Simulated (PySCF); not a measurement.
# Run report: C4H2F2Se, excited-state calculation

System: C4H2F2Se, SMILES Fc1c[se]c(F)c1.
Method: TDDFT PBE0/def2-SVPD, vertical, gas phase, core orbitals frozen in the response (PySCF 2.14.0).

The geometry comes from this level: GFN2-xTB. It belongs to a series of runs on one base structure; here: PBE0/def2-SVPD; 25 states; aux def2-universal-jkfit.

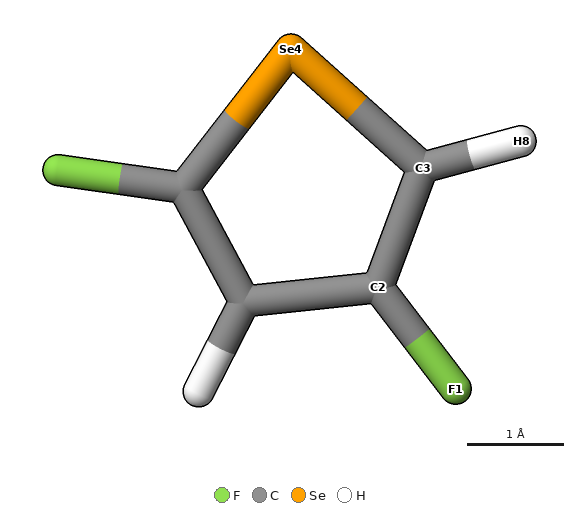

Fig. 1: The structure (stick view, seen on its broad side; atoms are numbered from 1 in the order of the input).

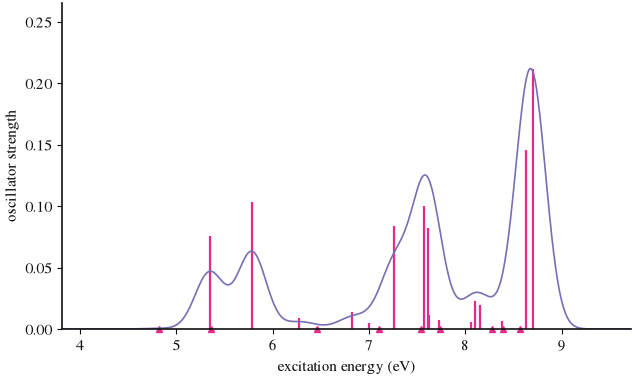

Fig. 2: Computed excitations as sticks (degenerate states added up, dark ones marked on the axis), with a Gaussian envelope of 0.35 eV full width at half maximum, scaled to the tallest. Of the 25 states the lowest lies at 4.82 eV (f = 0.001); the strongest line is at 8.71 eV, or 142 nm (f = 0.212).

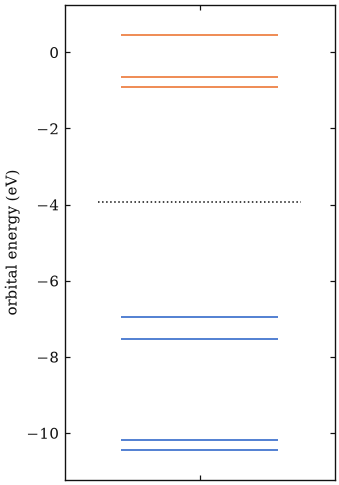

Fig. 3: Orbital energies near the frontier; the dotted line parts filled from empty levels, and levels within 0.02 eV of each other stand side by side. Highest filled −6.95 eV, lowest empty −0.91 eV, 6.04 eV apart.

The input and output of the run follow.

Input:
```
{"job": {"kind": "uv", "xc": "PBE0", "basis": "def2-SVPD", "nstates": 25, "ntriplets": 5, "tda": false, "scf": {"aux": "def2-universal-jkfit"}}, "charge": 0, "multiplicity": 1}
F     -1.680207    -1.518578    -0.210545
C     -0.795786    -0.520091    -0.085324
C     -1.178448     0.778338     0.000229
Se     0.286073     1.905088     0.163901
C      1.315359     0.352583     0.091385
F      2.642153     0.428272     0.165589
C      0.596989    -0.787133    -0.036501
H     -2.188054     1.142553    -0.019896
H      1.015483    -1.775037    -0.094019
```

The first line tells a small driver script what to run in PySCF; the rest is the geometry in Å.

Run as:
```bash
OMP_NUM_THREADS=1 python <driver script> task.json out
```

Log:
```
final grid: 91864 points
cycle   1  E = -2753.5770215548  dE =  4.121e-01  |g| = 5.698e-01  |ddm| = 5.513e+00
cycle   2  E = -2753.5093546374  dE =  6.767e-02  |g| = 8.101e-01  |ddm| = 1.613e+00
cycle   3  E = -2753.6336155518  dE = -1.243e-01  |g| = 1.177e-01  |ddm| = 1.209e+00
cycle   4  E = -2753.6367245830  dE = -3.109e-03  |g| = 5.480e-02  |ddm| = 3.170e-01
cycle   5  E = -2753.6374870250  dE = -7.624e-04  |g| = 1.194e-02  |ddm| = 1.007e-01
cycle   6  E = -2753.6375118836  dE = -2.486e-05  |g| = 5.179e-03  |ddm| = 3.023e-02
cycle   7  E = -2753.6375182093  dE = -6.326e-06  |g| = 7.601e-04  |ddm| = 7.646e-03
cycle   8  E = -2753.6375183300  dE = -1.207e-07  |g| = 3.252e-04  |ddm| = 1.854e-03
cycle   9  E = -2753.6375183543  dE = -2.432e-08  |g| = 1.066e-04  |ddm| = 7.356e-04
cycle  10  E = -2753.6375183570  dE = -2.733e-09  |g| = 4.615e-05  |ddm| = 3.318e-04
cycle  11  E = -2753.6375183574  dE = -4.111e-10  |g| = 1.258e-05  |ddm| = 9.489e-05
converged SCF energy = -2753.6375183574

Static polarisability (au): isotropic 68.637, principal 46.413 74.536 84.961

Singlet excitations
state   eV       nm        f      main configurations
  1   4.8211    257.2   0.00077   H->L+1 0.97
  2   5.3458    231.9   0.07558   H->L 0.92
  3   5.3578    231.4   0.00017   H-1->L+1 0.97
  4   5.7842    214.3   0.10297   H-1->L 0.87
  5   6.2763    197.5   0.00893   H->L+2 0.96
  6   6.4656    191.8   0.00142   H->L+3 0.95
  7   6.8217    181.7   0.01418   H-1->L+2 0.91
  8   6.9983    177.2   0.00493   H->L+5 0.87
  9   7.1059    174.5   0.00000   H-1->L+3 0.89
 10   7.2639    170.7   0.08380   H->L+4 0.83
 11   7.5422    164.4   0.00064   H->L+7 0.89
 12   7.5712    163.8   0.09999   H->L+6 0.83
 13   7.6127    162.9   0.08205   H-1->L+4 0.77, H-2->L+1 0.12, H->L+6 0.08
 14   7.6230    162.6   0.01143   H-1->L+5 0.71, H-2->L 0.23
 15   7.7244    160.5   0.00736   H-2->L 0.62, H-1->L+5 0.17, H->L+8 0.12
 16   7.7404    160.2   0.00147   H->L+8 0.82
 17   8.0593    153.8   0.00559   H-1->L+7 0.83
 18   8.0980    153.1   0.02254   H->L+9 0.77
 19   8.1490    152.1   0.01917   H-1->L+6 0.64, H-2->L+1 0.17, H-3->L 0.12
 20   8.2810    149.7   0.00001   H-1->L+8 0.47, H-3->L+1 0.29, H->L+10 0.16
 21   8.3785    148.0   0.00614   H-1->L+8 0.46, H-3->L+1 0.40
 22   8.3910    147.8   0.00164   H->L+10 0.67, H-3->L+1 0.18
 23   8.5700    144.7   0.00007   H-4->L 0.86
 24   8.6346    143.6   0.14552   H-3->L 0.70
 25   8.7088    142.4   0.21195   H-2->L+1 0.59, H-1->L+6 0.22

Triplet excitations (Tamm-Dancoff, eV): 3.4970 4.4555 4.4605 5.0071 5.7217
```

Summary:

```json
{"quantity": "outcome", "value": "converged"}
{"quantity": "total energy", "value": "−2753.637518 hartree"}
{"quantity": "HOMO", "value": "−6.95 eV"}
{"quantity": "LUMO", "value": "−0.91 eV"}
{"quantity": "dipole moment", "value": "0.89 D"}
{"quantity": "mean polarisability", "value": "68.64 a.u."}
{"quantity": "lowest singlet excitation", "value": "4.82 eV"}
{"quantity": "hardware", "value": "1 CPU thread, shared host"}
{"quantity": "wall time", "value": "29 s"}
{"quantity": "peak memory", "value": "0.77 GiB"}
```

Remarks:

Settings chosen away from the usual ones: PBE0/def2-SVPD; 25 states; aux def2-universal-jkfit. Spin–orbit coupling is left out, which matters for the heavy atoms.

Hardware: one thread of AMD EPYC 7B13. The machine was shared with other jobs.
